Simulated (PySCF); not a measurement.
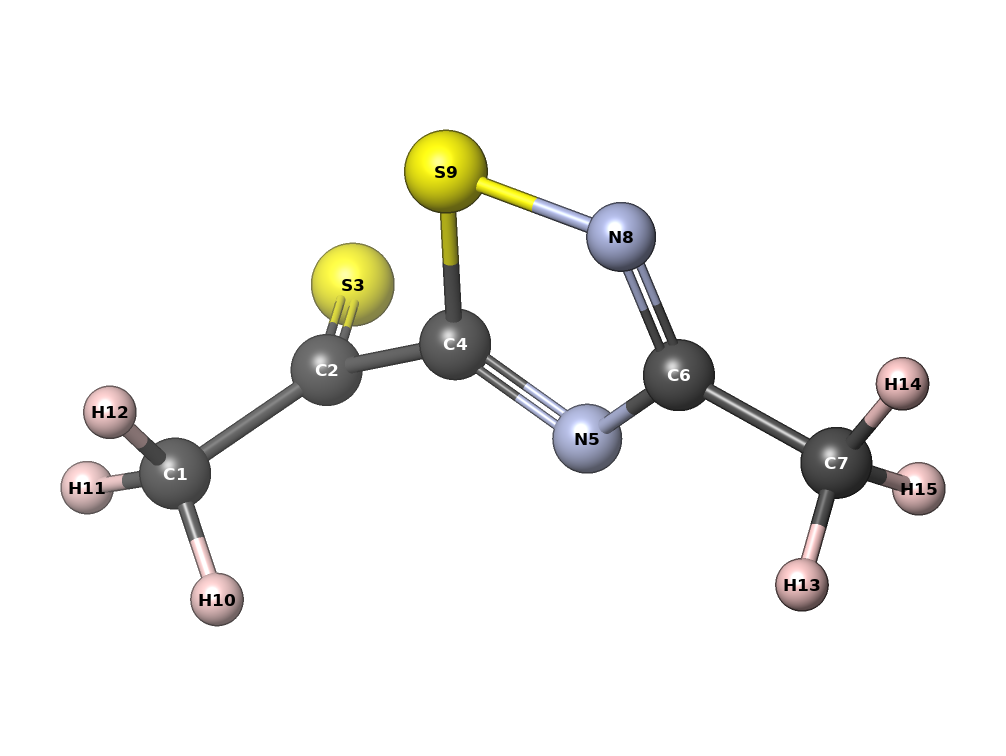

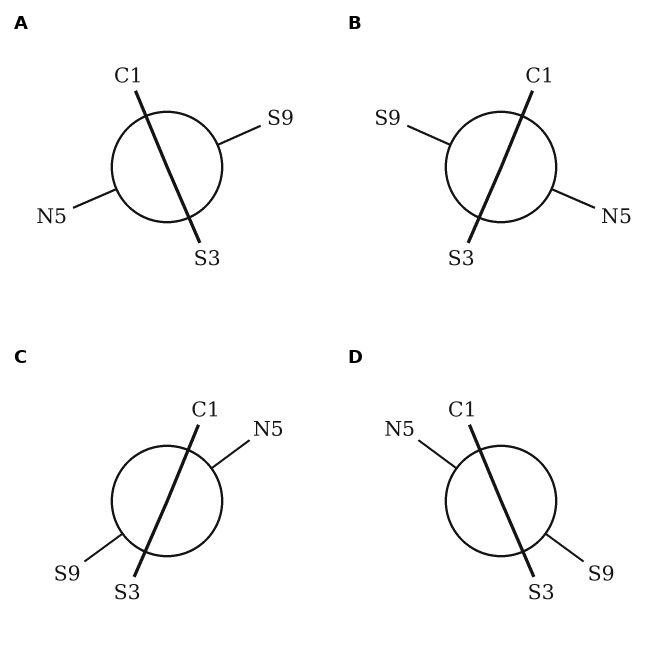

Atoms fade into the background with distance from the viewer. Bonds that would overlap in a projection are set slightly apart. Geometry: an image of a reaction path computed with GFN2-xTB, not a minimum.

Question: Which Newman projection shows the view along C2–C4, with C2 in front?

Answer: B. The torsion angle S3–C2–C4–S9 is 90°, about perpendicular.

Timing: the PBE0/pcSseg-1 NMR shielding run behind this (15 atoms in its input) took 29 s of wall time on one thread of Arm Neoverse V2, with a peak memory of 0.95 GiB. The host was shared, so the time is rough.
